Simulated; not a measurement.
System: KVPd.

Input

```
crystal:
  lattice:
    - [4.7778393596, 0.0, 0.0]
    - [0.0, 4.7778393596, 0.0]
    - [0.0, 0.0, 7.8805200197]
  atoms:
    - { symbol: K, position: [0.5, 0.0, 0.6652158276] }
    - { symbol: K, position: [0.0, 0.5, 0.3347841724] }
    - { symbol: V, position: [0.5, 0.0, 0.1074543578], spin: 2.43 }
    - { symbol: V, position: [0.0, 0.5, 0.8925456422], spin: 2.43 }
    - { symbol: Pd, position: [0.0, 0.0, 0.0] }
    - { symbol: Pd, position: [0.5, 0.5, 0.0] }
basis:
  ecutwfc: 420
kpoints:
  mp_grid: { grid: [8, 8, 6] }
hamiltonian:
  xc: pbe
scf:
  occupations: { method: gaussian, width: 0.1 }
output:
  forces: true
  stress: true
  eigenvalues: true
  populations: true
  write_density: true
  write_potential: true
  elf: true
  volumetric_format: npy
magnetization:
  spin_polarized: true
relax:
  adjacent_minimum: "off"
  f_tol: 0.01
  max_steps: 80
  cell: { stress_tol: 0.05 }
```

Command:

```sh
dft run input.yaml --threads 1 --pin off --max-ram 2560MiB --backend cpu --events-out ev --progress --plain --runs-dir out
```

Below, planes, directions and counts refer to the conventional cell (a = 4.77 Å, b = 4.77 Å, c = 7.88 Å, α = 90.00°, β = 90.00°, γ = 90.00°).

Space group P4/nmm; started from the matlockite_129 prototype, which need not be the ambient phase; the SCF solution may not be the lowest one; the program warned that another magnetic order may lie lower; spin-polarised.

Level of theory: DFT PBE, scalar-relativistic, plane waves, PAW.

What will maps of the valence pseudo-density, electron localisation function and spin density show?

Answer. V–Pd (2.54 Å): ρ at the midpoint is about 0.39 e/Å³; the ELF is about 0.30 at the midpoint (no shared electron pair shows on this line).
K–V (3.51 Å): ρ is about 0.06 e/Å³ halfway; the ELF is about 0.10 at the midpoint: no localised pair shows between them.
K–Pd (3.56 Å): ρ at the midpoint is about 0.07 e/Å³, with its minimum of 0.06 e/Å³ about 1.6 Å from K; the ELF is about 0.10 at the midpoint; no shared electron pair shows on this line.
The largest spin moments sit on V: +2.3 μB (×2) in one cell of 6 atoms: parallel main moments (a ferromagnetic arrangement) in this solution. The cell of the calculation (6 atoms) carries 6.2 μB of net spin moment.

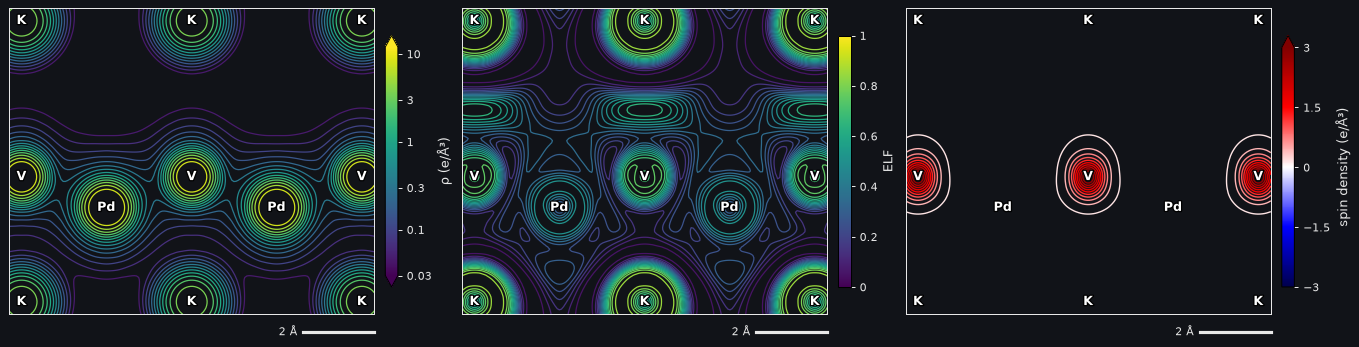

Computed valence pseudo-density, electron localisation function and spin density on the (100) plane of the conventional cell, in this order. 

Core electrons are frozen (PAW), and the valence fields are smoothed inside the atomic spheres.

Timing: the PBE cell relaxation behind this (6 atoms in its input) took 6.3 min (wall time) on one thread of Arm Neoverse V2, with a peak memory of 0.95 GiB. The host was shared with other jobs. The program was a development build.
